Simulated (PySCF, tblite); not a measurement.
# C5H10NPS2, a complex of two parts: infrared bands, NMR shifts, interaction energy, core binding energies and electronic excitations

Aim: the infrared bands, NMR shifts, interaction energy, core binding energies and electronic excitations of `Sc1cncs1` with `CPC`.

Programs: tblite 0.8.0 and PySCF 2.14.0. All values are calculated, for the isolated system unless a continuum is named. Atoms count from 0, parts from 1.

## Step 1: The system as given

19 atoms, charge 0, multiplicity 1; geometry: rigid parts in contact. Parts: 1 = atoms 0–8, `Sc1cncs1`, charge 0; 2 = atoms 9–18, `CPC`, charge 0.

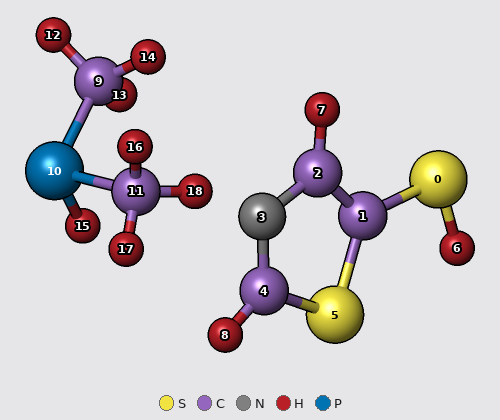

The starting geometry (sulfur yellow, carbon purple, nitrogen grey, hydrogen red, phosphorus blue), atoms numbered.

## Step 2: Search for minima with GFN1-xTB

The job: settings as JSON, then the geometry in Å.

```
{"job": {"kind": "dock", "xc": "GFN1-xTB", "basis": "xTB"}, "charge": 0, "multiplicity": 1, "parts": [{"atoms": "0-8", "charge": 0, "multiplicity": 1}, {"atoms": "9-18", "charge": 0, "multiplicity": 1}]}
S      2.446246     0.192301     0.150343
C      0.713284     0.062262     0.044942
C     -0.178473     1.089406     0.115454
N     -1.483446     0.704669     0.002240
C     -1.604275    -0.569861    -0.149133
S     -0.110569    -1.437931    -0.168922
H      2.705920    -1.101127     0.014283
H      0.061455     2.133410     0.247133
H     -2.550143    -1.073127    -0.256341
C     -2.917305     3.412757    -1.848659
P     -4.415632     2.296469    -1.668808
C     -4.338880     2.009816     0.174227
H     -3.179675     4.271900    -2.466288
H     -2.079311     2.904664    -2.324878
H     -2.581811     3.792723    -0.883658
H     -3.728585     1.105875    -1.987040
H     -4.647902     2.914938     0.697291
H     -5.034811     1.216377     0.447574
H     -3.344408     1.731168     0.525578
```

With the program's defaults for keys left out, this is: GFN1-xTB search for minima from random contacts, gas phase.

The run is started by

```bash
> OMP_NUM_THREADS=1 python cluster_run.py task.json out
```

One launch serves the whole session: the jobs run in the order shown.

Log:

```text
step      E/eV     max force
  0    -793.13571    0.181
  1    -793.13650    0.100
  2    -793.13744    0.079
  3    -793.13791    0.085
  4    -793.13891    0.072
  5    -793.13980    0.077
  6    -793.14098    0.091
  7    -793.14239    0.118
  8    -793.14409    0.116
  9    -793.14578    0.102
 10    -793.14740    0.123
 11    -793.14909    0.127
 12    -793.15091    0.119
 13    -793.15254    0.114
 14    -793.15371    0.093
 15    -793.15456    0.088
 16    -793.15533    0.086
 17    -793.15597    0.058
 18    -793.15641    0.050
 19    -793.15669    0.043
 20    -793.15693    0.041
 21    -793.15719    0.040
 22    -793.15745    0.041
 23    -793.15770    0.035
 24    -793.15792    0.041
 25    -793.15817    0.041
 26    -793.15842    0.039
 27    -793.15872    0.048
 28    -793.15911    0.048
 29    -793.15957    0.052
 30    -793.16009    0.061
 31    -793.16068    0.068
 32    -793.16129    0.069
 33    -793.16189    0.066
 34    -793.16259    0.060
 35    -793.16342    0.075
 36    -793.16431    0.098
 37    -793.16524    0.114
 38    -793.16618    0.101
 39    -793.16695    0.060
 40    -793.16748    0.043
 41    -793.16785    0.041
 42    -793.16817    0.045
 43    -793.16863    0.064
 44    -793.16927    0.083
 45    -793.16992    0.085
 46    -793.17042    0.051
 47    -793.17073    0.041
 48    -793.17098    0.041
 49    -793.17139    0.066
 50    -793.17189    0.067
 51    -793.17229    0.044
 52    -793.17256    0.036
 53    -793.17278    0.036
 54    -793.17300    0.045
 55    -793.17320    0.035
 56    -793.17336    0.039
 57    -793.17351    0.040
 58    -793.17376    0.056
 59    -793.17413    0.071
 60    -793.17461    0.060
 61    -793.17510    0.063
 62    -793.17559    0.058
 63    -793.17620    0.072
 64    -793.17720    0.103
 65    -793.17870    0.119
 66    -793.18036    0.114
 67    -793.18197    0.125
 68    -793.18280    0.155
 69    -793.18469    0.145
 70    -793.18614    0.072
 71    -793.18745    0.069
 72    -793.18907    0.094
 73    -793.19042    0.120
 74    -793.19282    0.120
 75    -793.19549    0.103
 76    -793.19444    0.278
 77    -793.19869    0.156
 78    -793.19994    0.124
 79    -793.20363    0.164
 80    -793.20463    0.076
 81    -793.20534    0.072
 82    -793.20702    0.067
 83    -793.20757    0.052
 84    -793.20833    0.044
 85    -793.20868    0.044
 86    -793.20896    0.034
 87    -793.20917    0.033
 88    -793.20940    0.037
 89    -793.20974    0.035
 90    -793.21017    0.043
 91    -793.21068    0.046
 92    -793.21138    0.054
 93    -793.21233    0.063
 94    -793.21347    0.060
 95    -793.21480    0.101
 96    -793.21605    0.097
 97    -793.21743    0.072
 98    -793.21811    0.063
 99    -793.21877    0.059
100    -793.21996    0.074
101    -793.22099    0.075
102    -793.22179    0.057
103    -793.22230    0.046
104    -793.22267    0.045
105    -793.22296    0.042
106    -793.22312    0.031
107    -793.22321    0.032
108    -793.22328    0.030
109    -793.22340    0.029
110    -793.22351    0.029
111    -793.22364    0.027
112    -793.22374    0.024
113    -793.22381    0.021
114    -793.22388    0.016
115    -793.22393    0.017
116    -793.22397    0.017
117    -793.22401    0.015

distinct minima (kcal/mol above the one taken): 0.00 -1.93 -1.50 -2.24
by PBE0-D3(BJ)/def2-SVP single points: 0.00 3.66 4.35 4.80
binding energy -4.485 kcal/mol
```

Relaxation path:

| step | energy from step 0 (eV) | largest force (eV/Å) |
| --- | --- | --- |
| 0 | 0.0000 | 0.1804 |
| 4 | -0.0032 | 0.0723 |
| 8 | -0.0084 | 0.1150 |
| 12 | -0.0152 | 0.1189 |
| 16 | -0.0196 | 0.0856 |
| 20 | -0.0212 | 0.0419 |
| 24 | -0.0222 | 0.0408 |
| 28 | -0.0234 | 0.0481 |
| 32 | -0.0256 | 0.0690 |
| 36 | -0.0286 | 0.0988 |
| 40 | -0.0318 | 0.0437 |
| 44 | -0.0336 | 0.0828 |
| 48 | -0.0353 | 0.0413 |
| 52 | -0.0368 | 0.0361 |
| 56 | -0.0376 | 0.0389 |
| 60 | -0.0389 | 0.0592 |
| 64 | -0.0415 | 0.1028 |
| 68 | -0.0471 | 0.1554 |
| 72 | -0.0534 | 0.0934 |
| 76 | -0.0587 | 0.2781 |
| 80 | -0.0689 | 0.0760 |
| 84 | -0.0726 | 0.0446 |
| 88 | -0.0737 | 0.0367 |
| 92 | -0.0757 | 0.0534 |
| 96 | -0.0803 | 0.0971 |
| 100 | -0.0842 | 0.0738 |
| 104 | -0.0870 | 0.0454 |
| 108 | -0.0876 | 0.0295 |
| 112 | -0.0880 | 0.0244 |
| 116 | -0.0883 | 0.0168 |
| 117 | -0.0883 | 0.0151 |

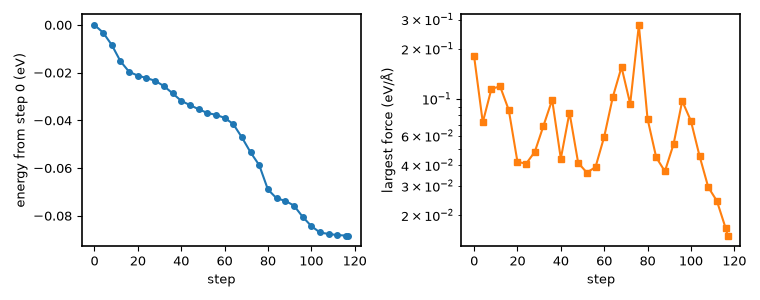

Energy and force, step by step.

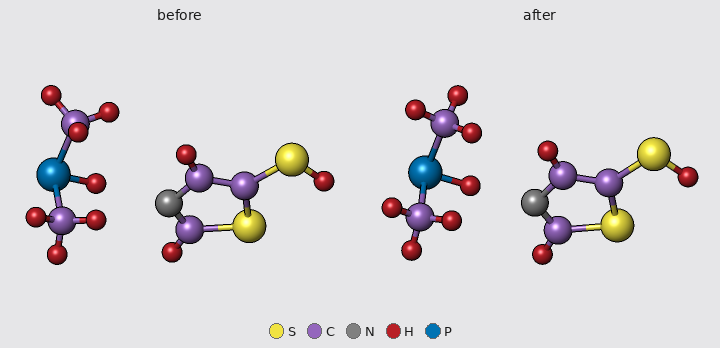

Before and after, at one scale.

Distances of close pairs at the start and the end, largest changes first:

| bond | before (Å) | after (Å) | change (Å) |
| --- | --- | --- | --- |
| C9–P10 | 1.877 | 1.867 | -0.010 |
| P10–H15 | 1.411 | 1.408 | -0.003 |
| C4–S5 | 1.728 | 1.726 | -0.002 |
| N3–C4 | 1.289 | 1.291 | +0.001 |
| C9–H13 | 1.090 | 1.090 | +0.001 |
| S0–C1 | 1.741 | 1.740 | -0.001 |
| C9–H14 | 1.090 | 1.091 | +0.001 |
| C2–N3 | 1.365 | 1.366 | +0.000 |

Contacts between the parts in the structure taken on (a selection, picked against the atoms' radii; other short pairs can be missing):

| atoms | distance (Å) | kind (by distance and angle) | angle (°) |
| --- | --- | --- | --- |
| H18···N3 | 2.53 | weak hydrogen bond | 131 |

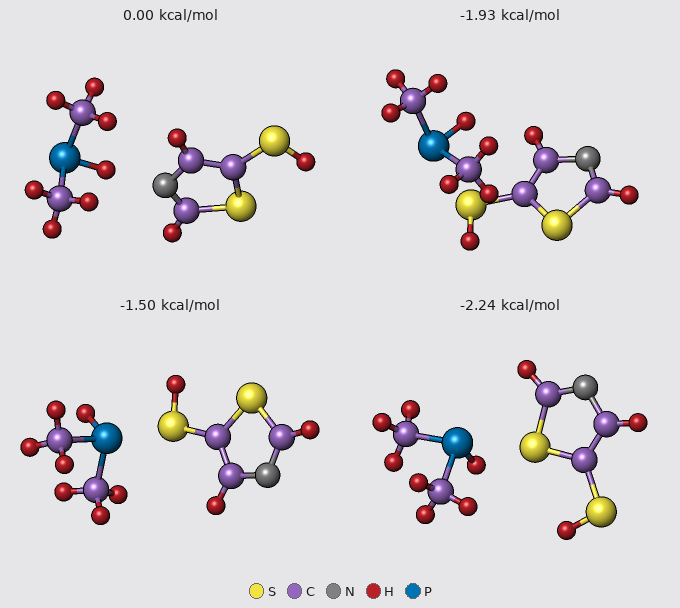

The minima found from 4 starts, with xTB energies counted from the one taken on, which the DFT single points put lowest.

## Step 3: Harmonic vibrations: GFN1-xTB

The job: settings as JSON, then the geometry in Å.

```
{"job": {"kind": "ir", "xc": "GFN1-xTB", "basis": "xTB"}, "charge": 0, "multiplicity": 1, "parts": [{"atoms": "0-8", "charge": 0, "multiplicity": 1}, {"atoms": "9-18", "charge": 0, "multiplicity": 1}]}
S      2.427523     0.321042     0.102976
C      0.706054     0.082832     0.012194
C     -0.242863     1.059781     0.012673
N     -1.523330     0.593254    -0.075865
C     -1.570333    -0.694968    -0.139505
S     -0.030249    -1.472715    -0.097415
H      2.763124    -0.961978     0.087686
H     -0.061987     2.121920     0.074212
H     -2.484879    -1.258468    -0.213886
C     -2.818707     3.330902    -1.810363
P     -4.269686     2.159303    -1.714731
C     -4.481403     2.156670     0.139575
H     -3.162221     4.351600    -1.639255
H     -2.377701     3.290932    -2.806873
H     -2.040591     3.105173    -1.080386
H     -3.480257     0.993419    -1.743576
H     -4.807125     3.142068     0.474072
H     -5.252685     1.438522     0.419527
H     -3.561006     1.897399     0.664279
```

With the program's defaults for keys left out, this is: GFN1-xTB harmonic vibrations, gas phase.

Log:

```text
mode    cm-1     km/mol
  1     -11.0      2.00
  2      10.6      0.35
  3      22.9      0.69
  4      66.0      0.33
  5      67.4      1.23
  6      94.6      1.33
  7     157.5      0.29
  8     170.7      0.22
  9     182.7     30.55
 10     207.1      2.19
 11     218.4      0.24
 12     258.1      0.04
 13     430.7      0.34
 14     458.7      0.19
 15     568.4      7.04
 16     667.4      0.46
 17     682.1     26.23
 18     703.9     98.87
 19     729.3      5.81
 20     736.8     15.11
 21     743.2      9.74
 22     757.2     30.65
 23     778.9      3.18
 24     802.7     13.08
 25     871.4     37.30
 26     900.5    103.36
 27     916.6      8.53
 28     977.9     27.14
 29     985.5    112.39
 30    1078.4     13.22
 31    1097.6     11.40
 32    1178.6     17.21
 33    1291.9     10.74
 34    1315.1     20.26
 35    1320.3     10.86
 36    1437.2    120.38
 37    1449.1      4.05
 38    1451.1     11.68
 39    1457.4      4.31
 40    1460.4      4.87
 41    1519.0     23.33
 42    2248.9    501.49
 43    2645.7    145.92
 44    3014.1     11.72
 45    3016.1      7.55
 46    3057.8      9.60
 47    3058.3     15.75
 48    3059.9      8.95
 49    3060.2     22.12
 50    3158.4      2.49
 51    3172.0      0.75
```

The strongest bands and the atoms that carry them:

| cm⁻¹ | km/mol | atoms |
| --- | --- | --- |
| 704 | 98.9 | P10 35 %, C9 24 %, C11 24 % |
| 900 | 103.4 | H17 20 %, H13 17 %, H18 13 %, H14 13 % |
| 986 | 112.4 | H15 47 %, H16 10 % |
| 1437 | 120.4 | C4 30 %, C1 25 %, N3 24 %, C2 18 % |
| 2249 | 501.5 | H15 97 % |
| 2646 | 145.9 | H6 97 % |

Part 2, relaxed alone, ended on a saddle (imaginary modes), so binding energies, thermal terms and changes on binding that rest on it are not to be used.

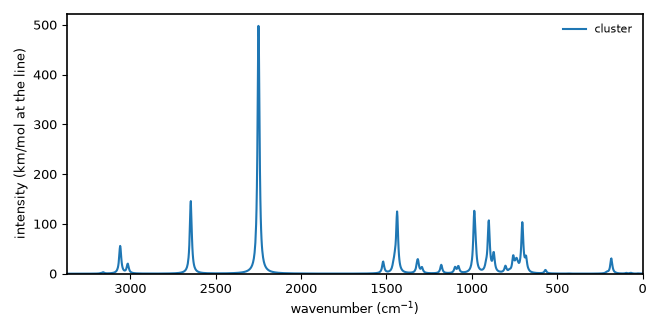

Infrared spectrum, unscaled, lines 14 cm⁻¹ wide.

## Step 4: NMR shieldings: PBE0/pcSseg-1

The job, as its differences from that of step 3:

```diff
@@ -1,2 +1,2 @@
-{"job": {"kind": "ir", "xc": "GFN1-xTB", "basis": "xTB"}, "charge": 0, "multiplicity": 1, "parts": [{"atoms": "0-8", "charge": 0, "multiplicity": 1}, {"atoms": "9-18", "charge": 0, "multiplicity": 1}]}
+{"job": {"kind": "nmr", "xc": "PBE0", "basis": "pcSseg-1"}, "charge": 0, "multiplicity": 1, "parts": [{"atoms": "0-8", "charge": 0, "multiplicity": 1}, {"atoms": "9-18", "charge": 0, "multiplicity": 1}]}
 S      2.427523     0.321042     0.102976
```

With the program's defaults for keys left out, this is: GIAO PBE0/pcSseg-1 NMR shielding, non-relativistic, gas phase.

Log:

```text
coarse grid: 17568 points
cycle   1  E = -1388.1060381892  dE =  1.170e+00  |g| = 4.626e-01  |ddm| = 4.209e+00
cycle   2  E = -1388.0354069644  dE =  7.063e-02  |g| = 7.077e-01  |ddm| = 1.223e+00
cycle   3  E = -1388.1575512582  dE = -1.221e-01  |g| = 1.524e-01  |ddm| = 8.863e-01
cycle   4  E = -1388.1628808249  dE = -5.330e-03  |g| = 4.276e-02  |ddm| = 1.788e-01
cycle   5  E = -1388.1633240675  dE = -4.432e-04  |g| = 8.341e-03  |ddm| = 4.988e-02
cycle   6  E = -1388.1633415465  dE = -1.748e-05  |g| = 3.671e-03  |ddm| = 1.476e-02
cycle   7  E = -1388.1633441706  dE = -2.624e-06  |g| = 1.832e-03  |ddm| = 5.271e-03
final grid: 156176 points
cycle   8  E = -1388.2218985914  dE = -3.588e-05  |g| = 1.220e-02  |ddm| = 4.452e-02
cycle   9  E = -1388.2218401606  dE =  5.843e-05  |g| = 1.890e-02  |ddm| = 3.073e-02
cycle  10  E = -1388.2219335889  dE = -9.343e-05  |g| = 3.193e-03  |ddm| = 2.287e-02
cycle  11  E = -1388.2219361765  dE = -2.588e-06  |g| = 4.503e-04  |ddm| = 3.521e-03
cycle  12  E = -1388.2219362236  dE = -4.708e-08  |g| = 1.382e-04  |ddm| = 6.453e-04
cycle  13  E = -1388.2219362279  dE = -4.272e-09  |g| = 5.523e-05  |ddm| = 1.708e-04
cycle  14  E = -1388.2219362286  dE = -7.008e-10  |g| = 1.416e-05  |ddm| = 6.228e-05
converged SCF energy = -1388.2219362286

GIAO shielding tensors (ppm)
atom      isotropic    diamagn.    paramagn.     s11        s22        s33       span
  0 S      561.053    1054.806    -493.753    319.646    562.280    801.234    481.588
  1 C       50.551     268.822    -218.271    -22.640     47.451    126.843    149.484
  2 C       43.232     251.532    -208.300    -34.579     54.848    109.426    144.005
  3 N     -107.950     331.449    -439.399   -405.455   -117.184    198.788    604.243
  4 C       34.772     260.455    -225.682    -40.196     39.768    104.745    144.941
  5 S      208.334    1058.845    -850.511      2.866    296.974    325.160    322.294
  6 H       27.611      29.564      -1.953     18.823     27.532     36.478     17.655
  7 H       23.758      32.573      -8.815     19.378     22.083     29.813     10.435
  8 H       23.566      31.554      -7.989     19.692     23.187     27.819      8.128
  9 C      176.007     251.907     -75.901    164.602    175.432    187.986     23.384
 10 P      442.478     964.839    -522.362    399.167    447.953    480.312     81.145
 11 C      176.565     250.851     -74.286    164.815    176.382    188.498     23.682
 12 H       30.807      27.656       3.152     26.393     28.189     37.840     11.447
 13 H       30.866      30.467       0.399     26.692     27.654     38.251     11.559
 14 H       30.064      35.005      -4.941     23.797     29.052     37.344     13.547
 15 H       27.866      30.376      -2.510     23.872     25.613     34.113     10.241
 16 H       30.974      27.352       3.621     27.009     28.044     37.868     10.860
 17 H       30.817      28.585       2.232     26.806     27.014     38.632     11.826
 18 H       29.225      33.409      -4.184     24.270     27.807     35.599     11.329

== part 1 alone, relaxed ==
coarse grid: 9432 points
cycle   1  E = -966.6370024038  dE =  1.186e+00  |g| = 3.255e-01  |ddm| = 3.290e+00
cycle   2  E = -966.5746073267  dE =  6.240e-02  |g| = 6.021e-01  |ddm| = 1.079e+00
cycle   3  E = -966.6650974713  dE = -9.049e-02  |g| = 6.002e-02  |ddm| = 7.528e-01
cycle   4  E = -966.6659582466  dE = -8.608e-04  |g| = 1.903e-02  |ddm| = 9.132e-02
cycle   5  E = -966.6660419678  dE = -8.372e-05  |g| = 6.114e-03  |ddm| = 3.236e-02
cycle   6  E = -966.6660482741  dE = -6.306e-06  |g| = 3.770e-03  |ddm| = 1.028e-02
cycle   7  E = -966.6660519317  dE = -3.658e-06  |g| = 7.574e-04  |ddm| = 4.175e-03
final grid: 84224 points
cycle   8  E = -966.7053675689  dE = -1.376e-05  |g| = 8.619e-03  |ddm| = 2.626e-02
cycle   9  E = -966.7053335700  dE =  3.400e-05  |g| = 1.398e-02  |ddm| = 2.428e-02
cycle  10  E = -966.7053852177  dE = -5.165e-05  |g| = 1.987e-03  |ddm| = 1.757e-02
cycle  11  E = -966.7053861381  dE = -9.204e-07  |g| = 3.940e-04  |ddm| = 2.133e-03
cycle  12  E = -966.7053861749  dE = -3.674e-08  |g| = 6.789e-05  |ddm| = 4.963e-04
cycle  13  E = -966.7053861759  dE = -1.061e-09  |g| = 2.713e-05  |ddm| = 1.125e-04
cycle  14  E = -966.7053861761  dE = -1.639e-10  |g| = 1.340e-05  |ddm| = 4.238e-05
converged SCF energy = -966.7053861761

GIAO shielding tensors (ppm)
atom      isotropic    diamagn.    paramagn.     s11        s22        s33       span
  0 S      563.104    1053.979    -490.875    323.015    563.806    802.492    479.478
  1 C       51.494     267.506    -216.012    -22.265     49.469    127.279    149.544
  2 C       43.329     249.005    -205.676    -33.394     52.863    110.518    143.912
  3 N     -111.230     328.717    -439.947   -416.128   -121.211    203.648    619.776
  4 C       35.755     258.345    -222.590    -37.696     41.002    103.959    141.655
  5 S      210.770    1057.746    -846.976      4.209    297.962    330.138    325.929
  6 H       27.631      28.914      -1.283     18.905     27.755     36.232     17.327
  7 H       23.873      30.334      -6.461     20.296     22.554     28.770      8.474
  8 H       23.656      29.721      -6.064     20.494     22.433     28.041      7.548

== part 2 alone, relaxed ==
coarse grid: 8136 points
cycle   1  E = -421.4658583903  dE = -4.242e-02  |g| = 3.270e-01  |ddm| = 2.592e+00
cycle   2  E = -421.4580620250  dE =  7.796e-03  |g| = 3.680e-01  |ddm| = 5.420e-01
cycle   3  E = -421.4933644146  dE = -3.530e-02  |g| = 2.487e-02  |ddm| = 2.945e-01
cycle   4  E = -421.4935490773  dE = -1.847e-04  |g| = 6.631e-03  |ddm| = 4.582e-02
cycle   5  E = -421.4935618868  dE = -1.281e-05  |g| = 1.559e-03  |ddm| = 1.186e-02
cycle   6  E = -421.4935623403  dE = -4.535e-07  |g| = 3.198e-04  |ddm| = 2.213e-03
final grid: 71952 points
cycle   7  E = -421.5120717627  dE = -1.450e-05  |g| = 6.557e-03  |ddm| = 1.780e-02
cycle   8  E = -421.5120664130  dE =  5.350e-06  |g| = 7.999e-03  |ddm| = 1.050e-02
cycle   9  E = -421.5120826339  dE = -1.622e-05  |g| = 2.246e-04  |ddm| = 6.102e-03
cycle  10  E = -421.5120826503  dE = -1.643e-08  |g| = 5.508e-05  |ddm| = 4.375e-04
cycle  11  E = -421.5120826512  dE = -9.472e-10  |g| = 1.084e-05  |ddm| = 9.320e-05
converged SCF energy = -421.5120826512

GIAO shielding tensors (ppm)
atom      isotropic    diamagn.    paramagn.     s11        s22        s33       span
  0 C      181.024     252.492     -71.467    158.854    186.044    198.175     39.321
  1 P      451.780     964.881    -513.101    398.302    451.779    505.259    106.957
  2 C      175.502     252.417     -76.915    155.962    181.388    189.156     33.195
  3 H       30.532      29.892       0.640     25.400     28.220     37.974     12.574
  4 H       30.062      30.474      -0.412     24.837     27.991     37.357     12.520
  5 H       31.207      31.765      -0.559     26.290     30.228     37.102     10.811
  6 H       28.173      29.984      -1.811     23.479     27.081     33.958     10.479
  7 H       30.779      30.761       0.018     26.882     28.364     37.090     10.208
  8 H       30.770      29.705       1.065     25.970     27.569     38.771     12.801
  9 H       30.249      31.510      -1.260     25.521     28.556     36.671     11.150
```

It took 1.8 min on 1 thread of Intel Xeon at 2.70GHz, shared host; peak memory 1.1 GiB.

No reference compound was run at this level, so shieldings alone are listed.

| atoms | environment | σ (ppm) |
| --- | --- | --- |
| C4 | carbon bonded to N, S, H | 34.8 |
| C2 | carbon bonded to C, N, H | 43.2 |
| C1 | carbon bonded to C, 2 S | 50.6 |
| C9 | carbon bonded to P, 3 H | 176.0 |
| C11 | carbon bonded to P, 3 H | 176.6 |
| H8 | hydrogen on a carbon bonded to N, S | 23.57 |
| H7 | hydrogen on a carbon bonded to C, N | 23.76 |
| H6 | hydrogen on a sulfur bonded to C | 27.61 |
| H15 | hydrogen on a phosphorus bonded to 2 C | 27.87 |
| H18 | hydrogen on a carbon bonded to P | 29.23 |
| H14 | hydrogen on a carbon bonded to P | 30.06 |
| H12 | hydrogen on a carbon bonded to P | 30.81 |
| H17 | hydrogen on a carbon bonded to P | 30.82 |
| H13 | hydrogen on a carbon bonded to P | 30.87 |
| H16 | hydrogen on a carbon bonded to P | 30.97 |
| S5 | sulfur bonded to 2 C | 208 |
| S0 | sulfur bonded to C, H | 561 |
| N3 | nitrogen bonded to 2 C | -108.0 |
| P10 | phosphorus bonded to 2 C, H | 442.5 |

The run also stored atomic charges by several schemes (e):

| atoms | Mulliken | IAO | Hirshfeld | ESP fit |
| --- | --- | --- | --- | --- |
| S0 | 0.08 | 0.06 | 0.00 | -0.18 |
| C1 | -0.57 | -0.29 | -0.06 | -0.26 |
| C2 | 0.24 | -0.09 | -0.03 | 0.07 |
| N3 | -0.41 | -0.26 | -0.12 | -0.11 |
| C4 | -0.01 | -0.17 | 0.00 | -0.16 |
| S5 | 0.27 | 0.31 | 0.11 | 0.10 |
| C9 | -0.53 | -0.60 | -0.17 | 0.06 |
| P10 | 0.16 | 0.33 | 0.09 | -0.41 |
| C11 | -0.53 | -0.60 | -0.17 | 0.06 |

Mulliken charges:

S0 0.08; C1 -0.57; C2 0.24; N3 -0.41; C4 -0.01; S5 0.27; H6 0.15; H7 0.12; H8 0.15; C9 -0.53; P10 0.16; C11 -0.53; H12 0.14; H13 0.14; H14 0.15; H15 0.04; H16 0.13; H17 0.13; H18 0.16

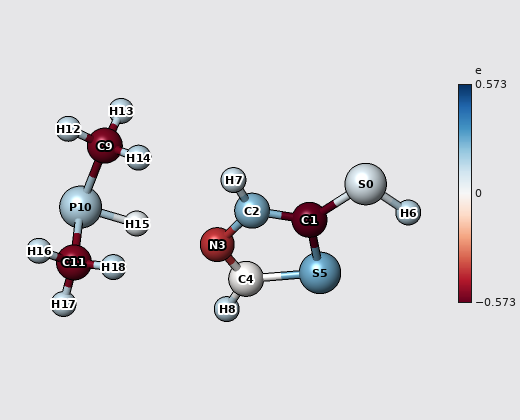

Mulliken charges, as colours on the atoms.

Mayer bond orders: S0–C1 1.05, C1–C2 1.48, C2–N3 1.27, N3–C4 1.67, C4–S5 1.10, S5–C1 1.16, C9–P10 1.00, P10–C11 1.00.

Ring of atoms C1, C2, N3, C4, S5: NICS(0) -11.6, NICS(1) -10.8, NICS(1)zz -24.5 ppm (means of both faces).

[end of part 1 of 3]
